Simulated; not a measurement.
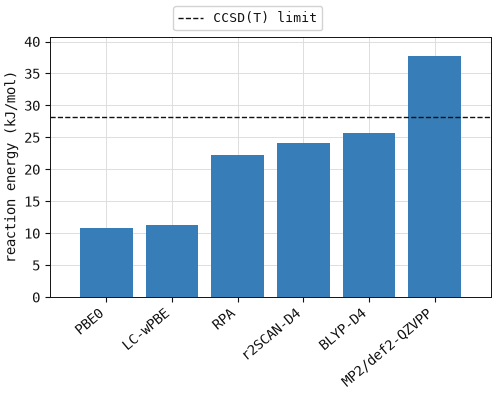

Electronic reaction energy of C₂H₈MgN₂ (C[N](C)[Mg][NH2]) + H₂ ([H][H]) → MgNH₃ ([NH2][MgH]) + C₂H₇N (CNC) (SMILES in brackets) at several levels (functionals in def2-TZVPP unless a basis is named), isolated molecules at PBE0-D4 triple-zeta geometries, minima by their frequencies, no zero-point or thermal terms. The line is frozen-core CCSD(T) at the basis limit (MP2 extrapolated from triple and quadruple zeta, plus CCSD(T) less MP2 in a smaller set). RPA holds a correlation term that converges slowly with the basis, so part of the distance to the limit is basis error. No dispersion term is added to PBE0 and LC-wPBE. The distance of MP2/def2-QZVPP to the limit includes basis error. The limit lies 5.1 kJ/mol from CCSD(T)/def2-TZVPP, so the line itself is uncertain by a part of that.

Question: Which level comes closest to the line (CCSD(T) limit), and which misses most?

Answer: Closest BLYP-D4 (25.8 kJ/mol), against 28.3 kJ/mol; farthest PBE0 (10.9 kJ/mol).

Question: Give the values.

Answer:
```csv
level,kJ/mol,less CCSD(T) limit
PBE0,10.9,−17.4
LC-wPBE,11.3,−17.0
RPA,22.3,−6.0
r2SCAN-D4,24.1,−4.1
BLYP-D4,25.8,−2.5
MP2/def2-QZVPP,37.7,9.4
CCSD(T) limit,28.3,0.0
```

Caveats: outer-core shells are correlated without core-valence functions, which makes the correlated values less sure; one conformer of each flexible molecule.
